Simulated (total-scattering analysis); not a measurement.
# Disordered W: g(r) and the number of neighbours

The sample is disordered W at 2590 K, 600 atoms in a periodic box. The method: classical molecular dynamics, EAM W potential (Zhou et al., Acta Mater. 49, 4005 (2001)). The density is 17.67 g/cm³. All curves are averages over 8.4 ps. How it was made: 600 atoms placed at random at 17.4 g/cm³, melted at 4990 K for 8 ps, cooled at 50 K/ps.

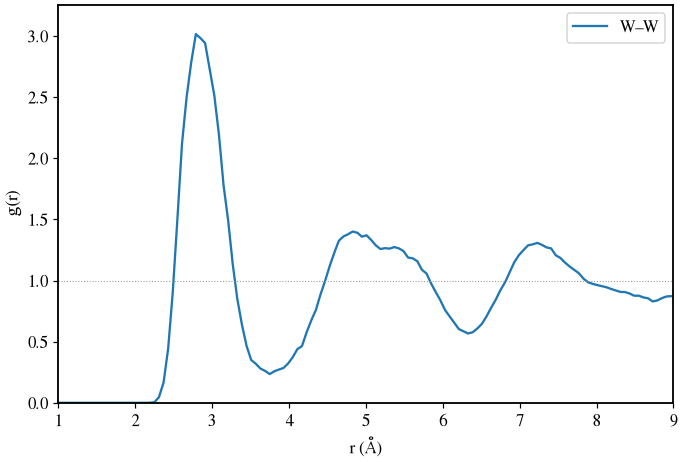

The W–W curve has its first peak at 2.81 Å and its first minimum at 3.76 Å. Counting up to there gives 12.97 W atoms around each W. g(r) doesn't fall to zero there (it stays at 0.26), so the count depends somewhat on where the shell is taken to end.

Values given without a source come from calculations.

Run time: 2.5 min on 1 thread of Arm Neoverse V1, shared host (LAMMPS, dynamics of 71508 steps in all, W, 600 atoms).
